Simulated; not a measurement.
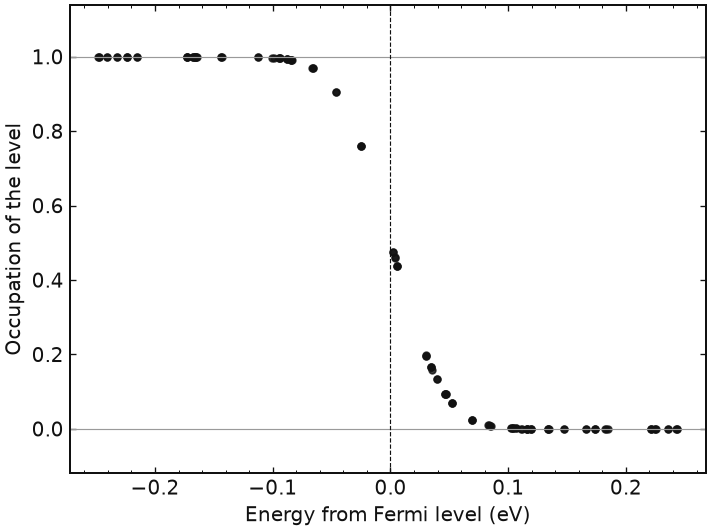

Occupations of the one-electron levels of the k mesh against their energy, from a run on NdH2, space group Fm-3m (No. 225), 3 atoms in the cell, with the program.

Q: Name the smearing function and its width.

A: Gaussian smearing with a width of 0.05 eV. The occupations stay between 0 and 1 and die off fast, as an error function; the slope at the Fermi level is 1/(√π × width).

Run time: the run behind this (3 atoms in its input) took 5.2 s of wall time on 2 threads of Arm Neoverse V2, with a peak memory of 0.31 GiB. The host was shared, so the time is rough. The program was a development build.
